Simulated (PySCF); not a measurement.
**Geometry relaxation of Si₂H₃Cl₃O**

Si₂H₃Cl₃O, SMILES [SiH3]O[Si](Cl)(Cl)Cl, computed with PBE0-D3(BJ)/def2-SVP geometry optimisation, gas phase (PySCF 2.14.0).

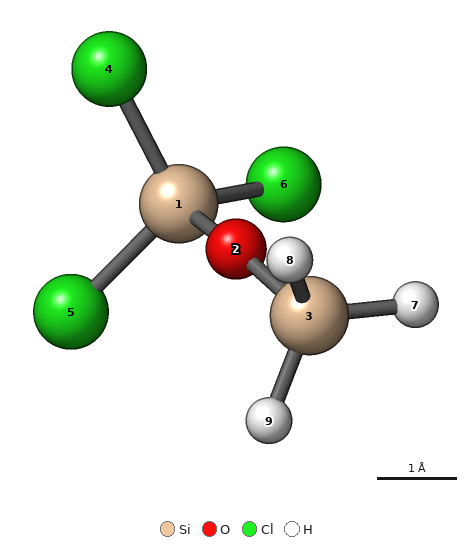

The structure as given in the input (ball-and-stick view, seen at a tilt; atoms are numbered from 1 in the order of the input). Bond lengths as drawn: Cl–Si 1.97 to 2.03 Å, H–Si 1.44 to 1.46 Å and O–Si 1.62 to 1.65 Å.

**The input**
```
{"job": {"xc": "PBE0", "basis": "def2-SVP", "d3": "d3bj", "grid": 2, "kind": "geom", "shake": 0.01}, "charge": 0, "multiplicity": 1}
Si     1.507977     0.307878     0.011382
O     -0.077625     0.038678     0.215216
Si    -1.669402    -0.362612     0.013878
Cl     2.306734     0.603265     1.824563
Cl     1.670928     1.977636    -1.123585
Cl     2.312433    -1.239695    -0.913070
H     -1.640306    -1.743348    -0.449189
H     -2.185427    -0.186436     1.356250
H     -2.181064     0.581488    -0.943994
```

The first line tells a small driver script what to run in PySCF; the rest is the geometry in Å.

Command:
```bash
OMP_NUM_THREADS=1 python <driver script> task.json out
```

**Output**
```
step   0  E = -2035.39856104  max force = 0.034797
step   1  E = -2035.40683826  max force = 0.013675
step   2  E = -2035.40720342  max force = 0.005278
step   3  E = -2035.40727550  max force = 0.001068
step   4  E = -2035.40729033  max force = 0.001085
step   5  E = -2035.40733244  max force = 0.002909
step   6  E = -2035.40738567  max force = 0.005143
step   7  E = -2035.40746471  max force = 0.004610
step   8  E = -2035.40761729  max force = 0.001957
step   9  E = -2035.40762815  max force = 0.000454
step  10  E = -2035.40763082  max force = 0.000191
optimisation converged
```

**Trajectory as extended XYZ (Å, eV, eV/Å), 11 frames, from step=0 to step=10**
```
9
Properties=species:S:1:pos:R:3:forces:R:3 step=0 energy=-55386.01595
Si    1.5080    0.3079    0.0114   -1.7893   0.7530   0.2438
O    -0.0776    0.0387    0.2152    0.9245   0.1425   0.0368
Si   -1.6694   -0.3626    0.0139    1.2608   0.0251   0.3606
Cl    2.3067    0.6033    1.8246    0.4977   0.1024   0.6286
Cl    1.6709    1.9776   -1.1236    0.2537   0.3539  -0.2311
Cl    2.3124   -1.2397   -0.9131    0.8096  -1.1676  -0.6830
H    -1.6403   -1.7433   -0.4492   -0.4337  -0.6429  -0.2483
H    -2.1854   -0.1864    1.3562   -0.7876  -0.0644   0.5908
H    -2.1811    0.5815   -0.9440   -0.7357   0.4980  -0.6982
9
Properties=species:S:1:pos:R:3:forces:R:3 step=1 energy=-55386.24118
Si    1.4596    0.2910    0.0742    0.7032  -0.0813   0.0201
O    -0.0952   -0.0180    0.3128   -0.4149  -0.0476   0.0370
Si   -1.7049   -0.4260    0.1193    0.0032  -0.0811   0.0185
Cl    2.3999    0.5755    1.8760   -0.1893  -0.0126  -0.2300
Cl    1.7144    1.9656   -1.0732   -0.0830  -0.1129   0.0756
Cl    2.3760   -1.2923   -0.8661   -0.1923   0.2258   0.1019
H    -1.8049   -1.8327   -0.3683    0.0600   0.0457   0.0140
H    -2.3890   -0.3007    1.4368    0.0728   0.0177  -0.0129
H    -2.3361    0.4915   -0.8673    0.0403   0.0463  -0.0242
9
Properties=species:S:1:pos:R:3:forces:R:3 step=2 energy=-55386.25112
Si    1.4621    0.2882    0.0781    0.2714  -0.0791   0.0046
O    -0.0979   -0.0205    0.3182   -0.1171  -0.0045   0.0511
Si   -1.7022   -0.4287    0.1178    0.0445  -0.0015  -0.0156
Cl    2.3878    0.5795    1.8765   -0.0809  -0.0073  -0.1100
Cl    1.6898    1.9606   -1.0699   -0.0267  -0.0254   0.0190
Cl    2.3583   -1.2912   -0.8701   -0.0830   0.1176   0.0569
H    -1.7854   -1.8331   -0.3710   -0.0016  -0.0029  -0.0031
H    -2.3767   -0.2990    1.4373   -0.0019   0.0009   0.0004
H    -2.3161    0.4983   -0.8730   -0.0047   0.0022  -0.0032
9
Properties=species:S:1:pos:R:3:forces:R:3 step=3 energy=-55386.25308
Si    1.4659    0.2881    0.0816    0.0098  -0.0376  -0.0201
O    -0.0965   -0.0213    0.3268   -0.0072   0.0023   0.0549
Si   -1.6975   -0.4314    0.1170    0.0312   0.0120  -0.0230
Cl    2.3859    0.5854    1.8743   -0.0033   0.0011  -0.0072
Cl    1.6732    1.9598   -1.0675    0.0020   0.0179  -0.0107
Cl    2.3499   -1.2861   -0.8718   -0.0058   0.0218   0.0096
H    -1.7763   -1.8351   -0.3741   -0.0079  -0.0062  -0.0047
H    -2.3780   -0.3030    1.4334   -0.0105  -0.0035   0.0006
H    -2.3068    0.4975   -0.8758   -0.0083  -0.0078   0.0006
9
Properties=species:S:1:pos:R:3:forces:R:3 step=4 energy=-55386.25349
Si    1.4660    0.2897    0.0839   -0.0423  -0.0070  -0.0281
O    -0.0959   -0.0214    0.3350    0.0166   0.0028   0.0558
Si   -1.6948   -0.4337    0.1167    0.0060   0.0040  -0.0243
Cl    2.3898    0.5905    1.8723    0.0121   0.0031   0.0176
Cl    1.6642    1.9618   -1.0669    0.0041   0.0155  -0.0102
Cl    2.3477   -1.2817   -0.8721    0.0120  -0.0078  -0.0063
H    -1.7710   -1.8372   -0.3766   -0.0023  -0.0028  -0.0037
H    -2.3837   -0.3085    1.4293   -0.0033  -0.0025  -0.0003
H    -2.3028    0.4945   -0.8776   -0.0030  -0.0054  -0.0006
9
Properties=species:S:1:pos:R:3:forces:R:3 step=5 energy=-55386.25463
Si    1.4626    0.2984    0.0940   -0.1496   0.0885  -0.0436
O    -0.0950   -0.0219    0.3735    0.0774   0.0031   0.0599
Si   -1.6841   -0.4450    0.1150   -0.0735  -0.0241  -0.0323
Cl    2.4093    0.6142    1.8641    0.0427   0.0078   0.0669
Cl    1.6231    1.9710   -1.0648    0.0060  -0.0056   0.0012
Cl    2.3379   -1.2635   -0.8730    0.0528  -0.0815  -0.0471
H    -1.7437   -1.8464   -0.3886    0.0140   0.0076   0.0001
H    -2.4081   -0.3345    1.4105    0.0175   0.0017  -0.0019
H    -2.2824    0.4816   -0.8869    0.0125   0.0025  -0.0032
9
Properties=species:S:1:pos:R:3:forces:R:3 step=6 energy=-55386.25608
Si    1.4486    0.3187    0.1171   -0.2645   0.2249  -0.0511
O    -0.0953   -0.0235    0.4595    0.1527   0.0023   0.0568
Si   -1.6604   -0.4695    0.1110   -0.1909  -0.0690  -0.0515
Cl    2.4495    0.6679    1.8462    0.0786   0.0161   0.1160
Cl    1.5283    1.9878   -1.0598    0.0130  -0.0403   0.0247
Cl    2.3118   -1.2271   -0.8735    0.1026  -0.1782  -0.1006
H    -1.6765   -1.8649   -0.4155    0.0336   0.0204   0.0082
H    -2.4559   -0.3923    1.3669    0.0426   0.0090   0.0000
H    -2.2305    0.4569   -0.9080    0.0324   0.0147  -0.0025
9
Properties=species:S:1:pos:R:3:forces:R:3 step=7 energy=-55386.25823
Si    1.4347    0.3332    0.1317   -0.2371   0.2349  -0.0355
O    -0.0974   -0.0250    0.5147    0.1456   0.0011   0.0397
Si   -1.6461   -0.4857    0.1078   -0.1975  -0.0768  -0.0517
Cl    2.4726    0.7043    1.8347    0.0692   0.0147   0.0996
Cl    1.4672    1.9967   -1.0565    0.0132  -0.0508   0.0317
Cl    2.2934   -1.2074   -0.8721    0.0941  -0.1728  -0.0968
H    -1.6291   -1.8758   -0.4329    0.0347   0.0211   0.0117
H    -2.4822   -0.4299    1.3379    0.0438   0.0107   0.0012
H    -2.1933    0.4435   -0.9214    0.0340   0.0180   0.0000
9
Properties=species:S:1:pos:R:3:forces:R:3 step=8 energy=-55386.26238
Si    1.4057    0.3580    0.1526   -0.0175   0.1007   0.0120
O    -0.1041   -0.0283    0.5941    0.0305  -0.0071  -0.0100
Si   -1.6280   -0.5115    0.1010   -0.0657  -0.0356  -0.0130
Cl    2.5001    0.7625    1.8185   -0.0028  -0.0033   0.0029
Cl    1.3787    2.0078   -1.0524    0.0006  -0.0376   0.0189
Cl    2.2648   -1.1846   -0.8662    0.0135  -0.0407  -0.0204
H    -1.5516   -1.8910   -0.4586    0.0137   0.0065   0.0081
H    -2.5133   -0.4864    1.2955    0.0152   0.0055  -0.0010
H    -2.1327    0.4274   -0.9406    0.0125   0.0116   0.0025
9
Properties=species:S:1:pos:R:3:forces:R:3 step=9 energy=-55386.26268
Si    1.4088    0.3574    0.1490    0.0085   0.0233   0.0124
O    -0.1042   -0.0285    0.5763    0.0002  -0.0081  -0.0075
Si   -1.6349   -0.5098    0.0999    0.0056  -0.0013  -0.0010
Cl    2.4912    0.7552    1.8256   -0.0113  -0.0020  -0.0123
Cl    1.3978    2.0067   -1.0542   -0.0019  -0.0142   0.0056
Cl    2.2730   -1.1897   -0.8640   -0.0027   0.0003   0.0018
H    -1.5637   -1.8909   -0.4549    0.0020  -0.0002   0.0019
H    -2.5051   -0.4769    1.3048   -0.0002   0.0004  -0.0011
H    -2.1431    0.4305   -0.9386   -0.0002   0.0018   0.0002
9
Properties=species:S:1:pos:R:3:forces:R:3 step=10 energy=-55386.26275
Si    1.4064    0.3609    0.1520    0.0084   0.0024   0.0076
O    -0.1047   -0.0293    0.5822   -0.0054  -0.0061  -0.0050
Si   -1.6324   -0.5132    0.0981    0.0098   0.0042   0.0026
Cl    2.4902    0.7629    1.8260   -0.0063   0.0008  -0.0069
Cl    1.3882    2.0071   -1.0540    0.0001  -0.0002  -0.0010
Cl    2.2714   -1.1861   -0.8611   -0.0004   0.0033   0.0041
H    -1.5552   -1.8934   -0.4577   -0.0005  -0.0021  -0.0003
H    -2.5071   -0.4832    1.2996   -0.0038  -0.0010  -0.0011
H    -2.1371    0.4282   -0.9412   -0.0019  -0.0015  -0.0001
```

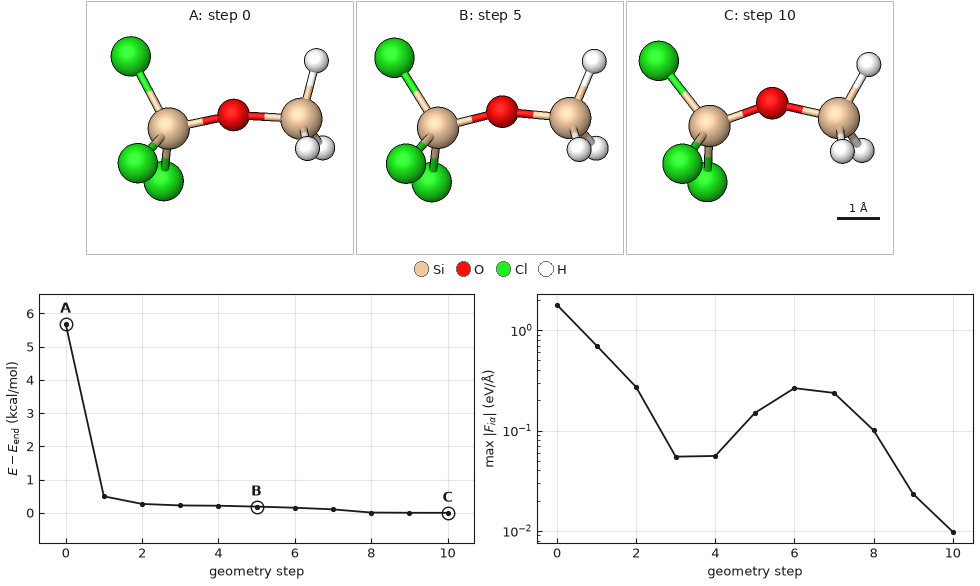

Frames of the relaxation (ball-and-stick view, seen at a tilt) above the curves, on which the letters mark them (steps are counted from 0).

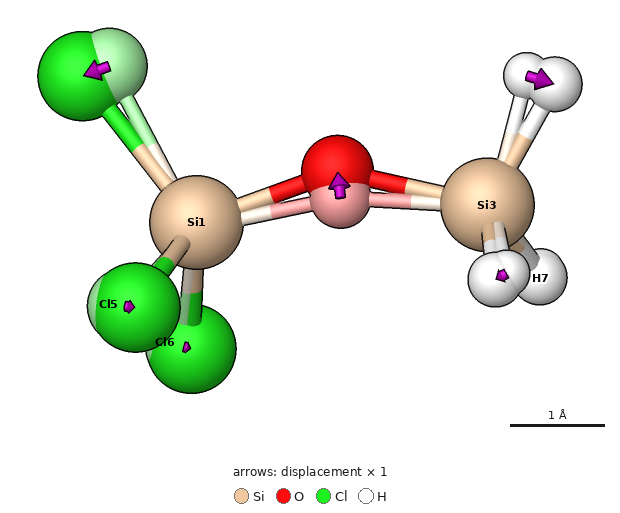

Start (faint) and end (solid) with the displacements as pink arrows, at true length (ball-and-stick view, seen at a tilt). The two geometries are laid on each other by the best rigid fit. After 10 geometry steps the energy has fallen by 5.69 kcal/mol. Largest force component: 1.8 eV/Å at the start, 0.0098 eV/Å at the end. The atom that moves furthest after the best rigid fit is H8 (0.32 Å). Largest moves by element: H 0.32 Å, Cl 0.31 Å, O 0.30 Å, Si 0.07 Å. Among the contacts that change: Si1–Cl6 1.974 → 2.042 Å, Si3–H9 1.439 → 1.490 Å, Si3–H8 1.449 → 1.486 Å, Si3–H7 1.457 → 1.490 Å. Among the angles that change: Si1–O2–Si3 165.1° → 147.6°, O2–Si3–H8 101.6° → 107.3°, O2–Si3–H7 104.4° → 109.2°. (Atoms are counted from 1 in the order of the input.)

**Results in brief**

```csv
quantity,value
outcome,converged
total energy,−2035.407631 hartree
dipole moment,1.71 D
point group,C1
hardware,"1 CPU thread, shared host"
wall time,98 s
peak memory,0.6 GiB
```

Hardware: one thread of Arm Neoverse V1. The machine was shared with other jobs.
